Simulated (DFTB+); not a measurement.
**C4H2 (SMILES C#CC#C): DFTB2-D4**

Aim: the energy change on altering one bond length of C4H2 at DFTB2-D4, from 2 runs. 

The calculation is run with DFTB+ 25.1.

7 further runs of the same task are left out: 7 set aside as unsound or not needed.

### Step 1. The system as given

The species is C4H2 (6 atoms), meant as a singlet with charge 0. As SMILES, `C#CC#C`. The coordinates come from a PBE0-D4/def2-TZVP relaxation.

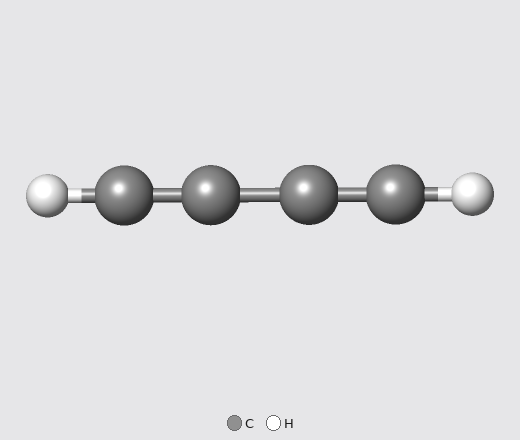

Viewed from a chosen angle; carbon grey, hydrogen white.

### Step 2. Energy and gradient at DFTB2-D4

Contents of geo.gen:

```
6 C
C H
   1  1      1.419140     -1.102190      0.574700
   2  1      0.512970     -0.398530      0.207720
   3  1     -0.513080      0.398350     -0.207780
   4  1     -1.419150      1.102170     -0.574710
   5  2      2.219890     -1.723930      0.898960
   6  2     -2.219770      1.724120     -0.898890
```

Contents of dftb_in.hsd:

```
# DFTB2 energy and gradient
Geometry = GenFormat {
  <<< "geo.gen"
}

Hamiltonian = DFTB {
  SCC = Yes
  SlaterKosterFiles = Type2FileNames {
    Prefix = "slakos/"
    Separator = ""
    Suffix = ".spl"
    LowerCaseTypeName = Yes
  }
  MaxAngularMomentum {
    C = "p"
    H = "s"
  }
  SCCTolerance = 1e-08
  MaxSCCIterations = 300
  Filling = Fermi {
    Temperature [Kelvin] = 300
  }
  SpinPolarisation = Colinear {
    UnpairedElectrons = 0
  }
  SpinConstants {
    ShellResolvedSpin = No
    C = -0.023
    H = -0.072
  }
  Dispersion = DftD4 {
    s6 = 1.0
    s8 = 1.2916225
    s9 = 0.0
    a1 = 0.5965326
    a2 = 4.8778602
  }
}

Analysis {
  PrintForces = Yes
}

Options {
  WriteResultsTag = Yes
}

ParserOptions {
  ParserVersion = 14
}
```

The run is started by

```sh
$ dftb+ > output.log
```

Log:

```text
|  DFTB+ development version (commit: a23bfb2)

Reading input file 'dftb_in.hsd'
Parser version: 14

--------------------------------------------------------------------------------
Reading SK-files:
./slakos/cc.spl
./slakos/ch.spl
./slakos/hh.spl
Done.

Processed input in HSD format written to 'dftb_pin.hsd'

Starting initialization...
--------------------------------------------------------------------------------
OpenMP threads:              1
Chosen random seed:          736402137
Current stacksize:           unlimited
Mode:                        Static calculation
Self consistent charges:     Yes
SCC-tolerance:                 0.100000E-07
Max. scc iterations:                    300
Shell resolved Hubbard:      No
Spin polarisation:           Yes
Nr. of up electrons:             9.000000
Nr. of down electrons:           9.000000
Periodic boundaries:         No
Electronic solver:           Relatively robust
Mixer:                       Broyden mixer
Mixing parameter:                  0.200000
Nr. of chrg. vec. in memory:            300
Max. SCC-cycles:                        300
Electronic temperature:              0.950045E-03 H      0.258520E-01 eV
Initial charges:             Set automatically (system chrg:   0.000E+00)
Included shells:             C:  s, p
                             H:  s
Using DFT-D4 dispersion corrections
Spin coupling constants:     C   1(s)-1(s):  -0.230000E-01
                             C   1(s)-2(p):  -0.230000E-01
                             C   2(p)-1(s):  -0.230000E-01
                             C   2(p)-2(p):  -0.230000E-01
                             H   1(s)-1(s):  -0.720000E-01
Extra options:
                             Mulliken analysis
                             Force calculation
Force type                   original

--------------------------------------------------------------------------------

***  Geometry step: 0

 iSCC Total electronic   Diff electronic      SCC error
    1   -0.79511658E+01    0.00000000E+00    0.48216910E+00
    2   -0.79519816E+01   -0.79511658E+01    0.42316015E-01
    3   -0.79534444E+01   -0.81583113E-03    0.29496251E-01
    4   -0.79539034E+01   -0.14627760E-02    0.14495919E-01
    5   -0.79539403E+01   -0.45897590E-03    0.95999860E-04
    6   -0.79539404E+01   -0.36951740E-04    0.82983382E-05
    7   -0.79539404E+01   -0.60184329E-08    0.58947914E-06
    8   -0.79539404E+01   -0.44790838E-11    0.24933697E-07
    9   -0.79539404E+01   -0.14743762E-12    0.32003022E-09

Total Energy:                       -7.4824924255 H         -203.6090 eV
Extrapolated to 0K:                 -7.4824924255 H         -203.6090 eV
Total Mermin free energy:           -7.4824924255 H         -203.6090 eV
Force related energy:               -7.4824924255 H         -203.6090 eV

--------------------------------------------------------------------------------
--------------------------------------------------------------------------------
SCC                                    +       0.01 ( 74.5%)       0.01 ( 92.9%)
--------------------------------------------------------------------------------
Missing                                +       0.00 ( 25.5%)       0.00 (  7.1%)
Total                                  =       0.01 (100.0%)       0.01 (100.0%)
--------------------------------------------------------------------------------
```

detailed.out:

```text
Fermi distribution function

Calculation with static geometry

********************************************************************************
 iSCC Total electronic   Diff electronic      SCC error
    9   -0.79539404E+01   -0.14743762E-12    0.32003022E-09
********************************************************************************

 Total charge:     0.00000000

 Atomic gross charges (e)
 Atom           Charge
    1      -0.20815366
    2       0.03567479
    3       0.03567444
    4      -0.20815390
    5       0.17247908
    6       0.17247925

Nr. of electrons (up):      9.00000000
Atom populations (up)
 Atom       Population
    1       2.10407683
    2       1.98216260
    3       1.98216278
    4       2.10407695
    5       0.41376046
    6       0.41376037

l-shell populations (up)
 Atom Sh.   l       Population
    1   1   0       0.62802294
    1   2   1       1.47605389
    2   1   0       0.57552648
    2   2   1       1.40663612
    3   1   0       0.57552690
    3   2   1       1.40663588
    4   1   0       0.62802342
    4   2   1       1.47605353
    5   1   0       0.41376046
    6   1   0       0.41376037

[... 67 lines left out ...]
Band energy:                        -3.8388486619 H         -104.4604 eV
[... 5 lines left out ...]
Spin  down
Fermi level:                        -0.1524400282 H           -4.1481 eV
Band energy:                        -3.8388486619 H         -104.4604 eV
TS:                                  0.0000000000 H            0.0000 eV
Band free energy (E-TS):            -3.8388486619 H         -104.4604 eV
Extrapolated E(0K):                 -3.8388486619 H         -104.4604 eV
Input / Output electrons (down):      9.0000000000      9.0000000000

Energy H0:                          -7.9591367038 H         -216.5791 eV
Energy SCC:                          0.0051963528 H            0.1414 eV
Energy SPIN:                         0.0000000000 H            0.0000 eV
Total Electronic energy:            -7.9539403510 H         -216.4377 eV
Repulsive energy:                    0.4728339923 H           12.8665 eV
Dispersion energy:                  -0.0013860668 H           -0.0377 eV
Total energy:                       -7.4824924255 H         -203.6090 eV
Extrapolated to 0:                  -7.4824924255 H         -203.6090 eV
Total Mermin free energy:           -7.4824924255 H         -203.6090 eV
Force related energy:               -7.4824924255 H         -203.6090 eV

Non-constrained calculation

SCC converged

Total Forces
    1      0.011051749104     -0.008581760861      0.004475260293
    2      0.010790197810     -0.008380673417      0.004369650357
    3     -0.010795845283      0.008384045095     -0.004372057094
    4     -0.011045584752      0.008579909829     -0.004472414692
    5      0.005438066500     -0.004224502993      0.002202309800
    6     -0.005438583380      0.004222982348     -0.002202748664

Maximal derivative component:        0.110517E-01 au

Dipole moment:    0.00003587    0.00005747    0.00002280 au
Dipole moment:    0.00009118    0.00014608    0.00005796 Debye
```

Run time: 0.06 s. Hardware: 1 thread of Intel Xeon Platinum 8488C (Sapphire Rapids), shared host.

### Step 3. The distorted shape

Contents of input.xyz:

```xyz
6

C      1.726976    -1.341271     0.699359
C      0.820806    -0.637611     0.332379
C     -0.513080     0.398350    -0.207780
C     -1.419150     1.102170    -0.574710
H      2.527726    -1.963011     1.023619
H     -2.219770     1.724120    -0.898890
```

dftb_in.hsd, as its differences from that of step 2:

```diff
@@ -1,6 +1,5 @@
 # DFTB2 energy and gradient
-Geometry = GenFormat {
-  <<< "geo.gen"
+Geometry = xyzFormat {
+  <<< "input.xyz"
 }
-
 Hamiltonian = DFTB {
@@ -38,3 +37,2 @@
 }
-
 Analysis {
@@ -42,3 +40,2 @@
 }
-
 Options {
@@ -46,3 +43,2 @@
 }
-
 ParserOptions {
```

The run is started by

```sh
$ dftb+ > dftb.out
```

Log:

```text
|  DFTB+ development version (commit: a23bfb2)

Reading input file 'dftb_in.hsd'
Parser version: 14

--------------------------------------------------------------------------------
Reading SK-files:
./slakos/cc.spl
./slakos/ch.spl
./slakos/hh.spl
Done.

Processed input in HSD format written to 'dftb_pin.hsd'

Starting initialization...
--------------------------------------------------------------------------------
OpenMP threads:              1
Chosen random seed:          736402208
Current stacksize:           unlimited
Mode:                        Static calculation
Self consistent charges:     Yes
SCC-tolerance:                 0.100000E-07
Max. scc iterations:                    300
Shell resolved Hubbard:      No
Spin polarisation:           Yes
Nr. of up electrons:             9.000000
Nr. of down electrons:           9.000000
Periodic boundaries:         No
Electronic solver:           Relatively robust
Mixer:                       Broyden mixer
Mixing parameter:                  0.200000
Nr. of chrg. vec. in memory:            300
Max. SCC-cycles:                        300
Electronic temperature:              0.950045E-03 H      0.258520E-01 eV
Initial charges:             Set automatically (system chrg:   0.000E+00)
Included shells:             C:  s, p
                             H:  s
Using DFT-D4 dispersion corrections
Spin coupling constants:     C   1(s)-1(s):  -0.230000E-01
                             C   1(s)-2(p):  -0.230000E-01
                             C   2(p)-1(s):  -0.230000E-01
                             C   2(p)-2(p):  -0.230000E-01
                             H   1(s)-1(s):  -0.720000E-01
Extra options:
                             Mulliken analysis
                             Force calculation
Force type                   original

--------------------------------------------------------------------------------

***  Geometry step: 0

 iSCC Total electronic   Diff electronic      SCC error
    1   -0.78222208E+01    0.00000000E+00    0.45989952E+00
    2   -0.78194246E+01   -0.78222208E+01    0.80112588E-01
    3   -0.78250785E+01    0.27962364E-02    0.31886210E-01
    4   -0.78264293E+01   -0.56538670E-02    0.16042752E-01
    5   -0.78264805E+01   -0.13508682E-02    0.14470539E-03
    6   -0.78264805E+01   -0.51160409E-04    0.18063183E-04
    7   -0.78264805E+01   -0.28754649E-07    0.24820744E-05
    8   -0.78264805E+01   -0.11832313E-10    0.32376829E-07
    9   -0.78264805E+01   -0.18118840E-12    0.57258626E-09

Total Energy:                       -7.4111016577 H         -201.6663 eV
Extrapolated to 0K:                 -7.4111016577 H         -201.6663 eV
Total Mermin free energy:           -7.4111016577 H         -201.6663 eV
Force related energy:               -7.4111016577 H         -201.6663 eV

--------------------------------------------------------------------------------
--------------------------------------------------------------------------------
SCC                                    +       0.00 ( 73.3%)       0.01 ( 85.7%)
--------------------------------------------------------------------------------
Missing                                +       0.00 ( 26.7%)       0.00 ( 14.3%)
Total                                  =       0.01 (100.0%)       0.01 (100.0%)
--------------------------------------------------------------------------------
```

detailed.out:

```text
Fermi distribution function

Calculation with static geometry

********************************************************************************
 iSCC Total electronic   Diff electronic      SCC error
    9   -0.78264805E+01   -0.18118840E-12    0.57258626E-09
********************************************************************************

 Total charge:     0.00000000

 Atomic gross charges (e)
 Atom           Charge
    1      -0.19234967
    2       0.01592325
    3       0.01592300
    4      -0.19234989
    5       0.17642654
    6       0.17642676

Nr. of electrons (up):      9.00000000
Atom populations (up)
 Atom       Population
    1       2.09617483
    2       1.99203837
    3       1.99203850
    4       2.09617494
    5       0.41178673
    6       0.41178662

l-shell populations (up)
 Atom Sh.   l       Population
    1   1   0       0.62673058
    1   2   1       1.46944425
    2   1   0       0.62057056
    2   2   1       1.37146781
    3   1   0       0.62057111
    3   2   1       1.37146739
    4   1   0       0.62673107
    4   2   1       1.46944387
    5   1   0       0.41178673
    6   1   0       0.41178662

[... 67 lines left out ...]
Band energy:                        -3.7691856098 H         -102.5648 eV
[... 5 lines left out ...]
Spin  down
Fermi level:                        -0.1552508641 H           -4.2246 eV
Band energy:                        -3.7691856098 H         -102.5648 eV
TS:                                  0.0000000000 H            0.0000 eV
Band free energy (E-TS):            -3.7691856098 H         -102.5648 eV
Extrapolated E(0K):                 -3.7691856098 H         -102.5648 eV
Input / Output electrons (down):      9.0000000000      9.0000000000

Energy H0:                          -7.8320788440 H         -213.1217 eV
Energy SCC:                          0.0055983067 H            0.1523 eV
Energy SPIN:                         0.0000000000 H            0.0000 eV
Total Electronic energy:            -7.8264805373 H         -212.9694 eV
Repulsive energy:                    0.4166869574 H           11.3386 eV
Dispersion energy:                  -0.0013080778 H           -0.0356 eV
Total energy:                       -7.4111016577 H         -201.6663 eV
Extrapolated to 0:                  -7.4111016577 H         -201.6663 eV
Total Mermin free energy:           -7.4111016577 H         -201.6663 eV
Force related energy:               -7.4111016577 H         -201.6663 eV

Non-constrained calculation

SCC converged

Total Forces
    1     -0.003679321966      0.002858559447     -0.001490247202
    2     -0.104636917996      0.081266368403     -0.042372919541
    3      0.104631987389     -0.081262199502      0.042370868075
    4      0.003684867015     -0.002861058047      0.001492788599
    5      0.005835848599     -0.004533558872      0.002363392315
    6     -0.005836463042      0.004531888571     -0.002363882245

Maximal derivative component:        0.104637E+00 au

Dipole moment:    0.00004030    0.00006523    0.00002515 au
Dipole moment:    0.00010242    0.00016579    0.00006393 Debye
```

Run time: 0.06 s. Hardware: 1 thread of Intel Xeon Platinum 8488C (Sapphire Rapids), shared host.

### Step 4. What came out

At DFTB2-D4:

| quantity | value |
| --- | --- |
| first shape: total energy | -7.48249 Eh |
| first shape: dipole moment | 0.00 D |
| first shape: HOMO energy | -7.08 eV |
| first shape: LUMO energy | -1.22 eV |
| first shape: HOMO–LUMO gap | 5.86 eV |
| first shape: dispersion energy | -3.64 kJ/mol |
| first shape: largest force on an atom | 0.755 eV/Å |
| distorted shape: total energy | -7.41110 Eh |
| distorted shape: dipole moment | 0.00 D |
| distorted shape: HOMO energy | -7.57 eV |
| distorted shape: LUMO energy | -0.87 eV |
| distorted shape: HOMO–LUMO gap | 6.70 eV |
| distorted shape: dispersion energy | -3.43 kJ/mol |
| distorted shape: largest force on an atom | 7.153 eV/Å |
| energy change with the C2–C3 bond stretched from 1.364 to 1.773 Å | 1.943 eV |

With the C2–C3 bond stretched from 1.364 to 1.773 Å the energy rises by 1.94 eV (187 kJ/mol). The first shape isn't relaxed at this level, so the change isn't measured from a minimum. The largest force (first shape) is 0.76 eV/Å: the shape isn't a stationary point for this species at this level. Mulliken charges (first shape) run from -0.21 on C4 to +0.17 on H6.
